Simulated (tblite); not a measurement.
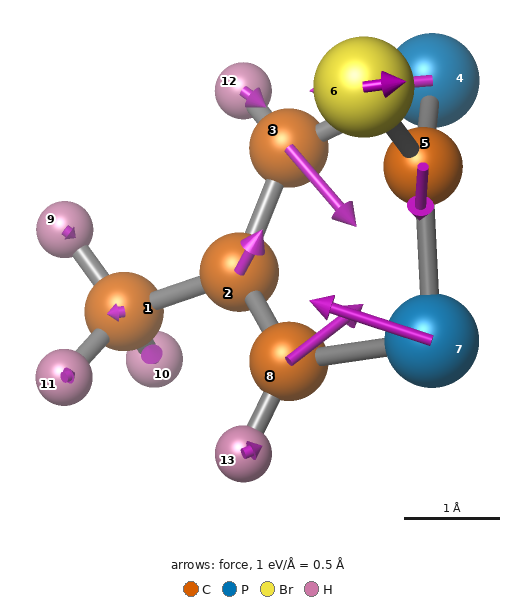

Starting geometry of C₅H₅BrP₂ with the computed forces as purple arrows. A ball-and-stick model, seen from a free direction.

Method: GFN2-xTB geometry optimisation, gas phase (tblite 0.8.0). 

What follows when this structure is relaxed?

It isn't relaxed: the largest force vector, on P7, is 2.72 eV/Å. The final displacements follow the starting forces only in part (cosine between the two patterns 0.34). The atom that moves furthest after the best rigid fit is Br6 (1.74 Å). Largest moves by element: Br 1.74 Å, P 0.82 Å, H 0.43 Å, C 0.30 Å. Among the contacts that change: C3–P4 1.829 → 1.731 Å, C5–P7 1.835 → 1.738 Å, P4–C5 1.811 → 1.738 Å, C2–C3 1.435 → 1.386 Å. Among the angles between lasting bonds that change: P4–C5–P7 117.2° → 132.6°, P4–C5–Br6 120.9° → 113.7°, Br6–C5–P7 119.9° → 113.7°. Among other motions, torsion angles change about P4–C5 by about 70°, C5–P7 by about 70°, C3–P4 by about 25°. Over 44 geometry steps the energy falls by 51.3 kcal/mol.

Time and hardware: the GFN2-xTB geometry optimisation behind this (13 atoms in its input) needed 0.42 s (wall time) on one thread of Arm Neoverse V1, with a peak memory of 0.18 GiB. The host was shared with other jobs.
